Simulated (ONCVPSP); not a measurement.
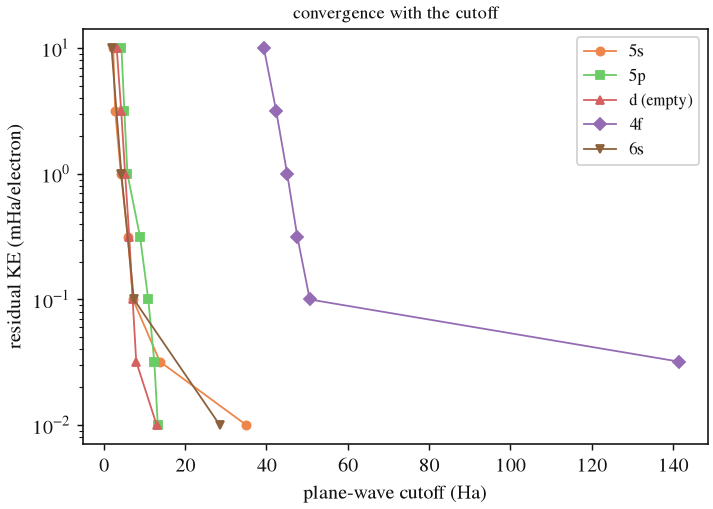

Residual kinetic energy of the pseudo-waves (the first of each channel, and further valence shells) beyond the plane-wave cutoff, as the generator prints it.

ONCVPSP 4.0.1 input (lines: element, Z, core and valence counts, functional; n l f; lmax; l rc ep ncon nbas qcut; lloc lpopt rc5 dvloc0; l nproj debl; icmod fcfact rcfact), PBE, scalar-relativistic:

```
  Pm 61.00    9    4        4      upf
    1    0    2.00
    2    0    2.00
    2    1    6.00
    3    0    2.00
    3    1    6.00
    3    2   10.00
    4    0    2.00
    4    1    6.00
    4    2   10.00
    4    3    5.00
    5    0    2.00
    5    1    6.00
    6    0    2.00
    3
    0    2.70    0.00    5   10    3.90
    1    2.45    0.00    4    7    5.70
    2    2.20    0.18    3    7    3.90
    3    1.70    0.00    4    9   10.50
    4    5    1.15    0.00
    0    2    1.40
    1    2    3.50
    2    2    0.90
    3    2    0.70
    0    0.00    0.00
```

In the d channel the program set the typed energies aside and used 0.050, 0.950 Ha.

> At which cutoff does each wave reach 1 mHa per electron?

4f: 45 Ha; 5p: 5.8 Ha; d (empty): 5.3 Ha; 6s: 4.4 Ha; 5s: 4.2 Ha.

> Which wave is the hardest at 1 mHa per electron, and which settings govern it?

4f, with rc = 1.70 bohr and qcut = 10.5 1/bohr. The optimisation minimises, but can't always remove, the kinetic energy above qcut²/2 = 55.1 Ha, and a larger rc would as a rule soften the wave at some cost in transferability.

> Which cutoffs does the potential need for its occupied states?

45 Ha for 1 mHa and 51 Ha for 0.1 mHa per electron. The first is set by 4f.

The potential isn't sound: its ghost test gives GHOST(-) flagged for s at -69.5 eV; GHOST(+) flagged for p at 108.1 eV.

Timing: the ONCVPSP run behind this needed 7.1 s on one thread (processor not recorded).
